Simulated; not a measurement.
Input file:

```
crystal:
  periodic: [false, false, false]
  atoms:
    - { symbol: O, position_ang: [1.3801, -1.1485, 1.6124] }
    - { symbol: C, position_ang: [0.3906, -1.6238, 1.0112] }
    - { symbol: "N", position_ang: [-0.6126, -0.938, 0.3255] }
    - { symbol: C, position_ang: [-0.5371, 0.5135, 0.2892] }
    - { symbol: F, position_ang: [-1.9069, 0.8369, 0.0373] }
    - { symbol: Si, position_ang: [0.4464, 1.2313, -1.0625] }
    - { symbol: H, position_ang: [0.2745, -2.7106, 0.9688] }
    - { symbol: H, position_ang: [-1.301, -1.4196, -0.1102] }
    - { symbol: H, position_ang: [-0.3279, 0.923, 1.3134] }
    - { symbol: H, position_ang: [1.8915, 0.8888, -0.875] }
    - { symbol: H, position_ang: [0.0261, 0.6839, -2.372] }
    - { symbol: H, position_ang: [0.3532, 2.708, -1.1041] }
basis:
  gaussian: { orbitals: "6-31G" }
hamiltonian:
  xc: pbe
  dispersion: d4
relax:
  f_tol: 0.02
  max_steps: 40
scf:
  lower_state_search: "off"
output:
  orbitals: {}
```

Command:

```sh
dft run input.yaml --threads 1 --pin off --max-ram 2048MiB --backend cpu --events-out ev --progress --plain --runs-dir out
```

The fields are those of the relaxed geometry.

All numbers below come from RKS PBE-D4/6-31G.

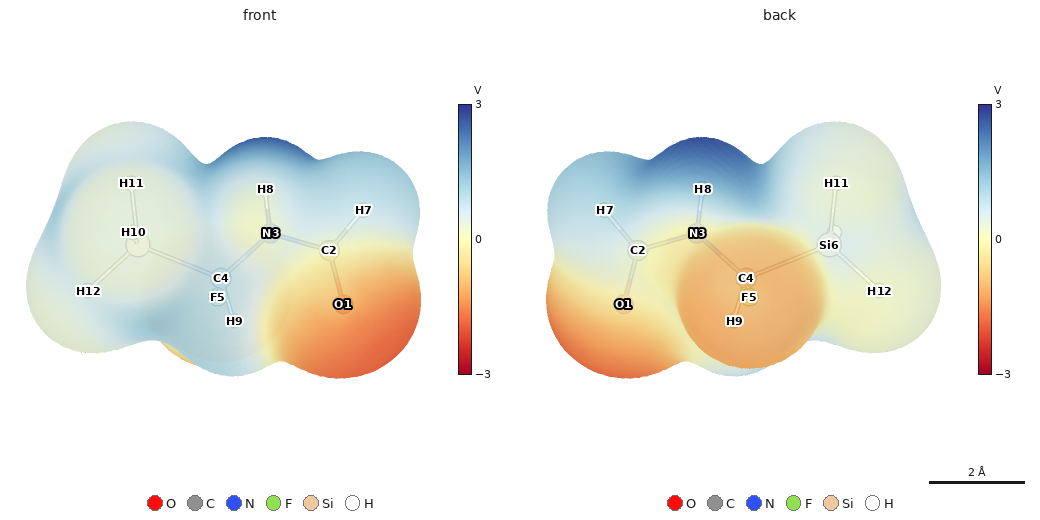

C2H6FNOSi (SMILES O=CNC(F)[SiH3]). The molecular electrostatic potential painted on the density surface at 0.002 e/bohr³, seen from the front and from behind; the colour scale runs from red (negative) to blue (positive).

Q: Where is the surface potential most negative and most positive?

A: The most negative region (about −1.8 V) lies over O1, the most positive (about +2.6 V) over H8. O1 is a likely acceptor of a hydrogen bond.

Timing: the PBE-D4/6-31G relaxation behind this (12 atoms in its input) took 32 s of wall time on one thread of Intel Xeon 6975P-C (Granite Rapids), with a peak memory of 0.2 GiB. The host was shared, so the time is rough. The program was a development build.
